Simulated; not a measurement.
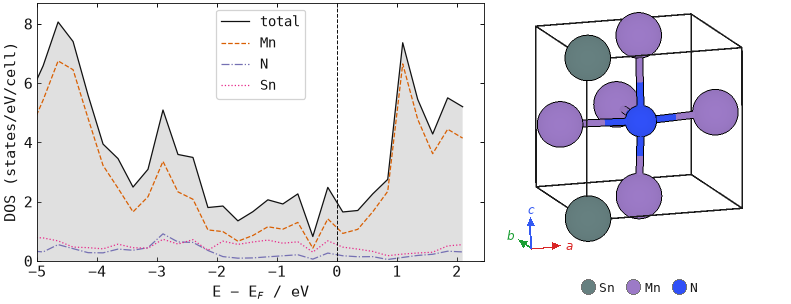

Density of states, beside the structure. Energies are counted from the Fermi level. The partial curves are projected on Löwdin-orthogonalised atomic shells.

System: Mn$_{3}$SnN, space group P1 (No. 1), 5 atoms in the cell.

```xyz
5
Lattice="4.1069 0.0120 -0.0116 0.0120 4.0960 -0.0179 -0.0116 -0.0179 4.0955" Properties=species:S:1:pos:R:3 pbc="T T T"
Sn    0.0181    0.0519    4.0430
Mn    0.0223    2.1084    2.0194
Mn    1.9638    4.0361    1.9657
Mn    2.0293    2.0736    0.0119
N     1.9548    2.0292    1.9895
```

Method: DFT with PBE, PAW plane waves, spin-orbit coupling, U = 3.19 eV, J = 0.61 eV on Mn d, 5×5×5 k mesh, 420 eV cutoff.

### What is the density of states at the Fermi level?

It is a metal. The density of states at the Fermi level is about 2.1 per eV and cell (mean within 0.25 eV), or 0.41 per atom.

### What carries the states at the Fermi level?

By projected weight, the states within 0.3 eV of the Fermi level are Mn (60 %) and Sn (30 %).

The run is magnetic, with moments that cancel, so time reversal doesn't pair the spinor levels. The atoms aren't at rest in this cell (largest force 1.4 eV/Å), so the relaxed material can differ. The cell is at 12 GPa in this functional.

Cost: the run behind this (5 atoms in its input) took 4 min (wall time) on 2 threads (processor not recorded). The program was a development build.
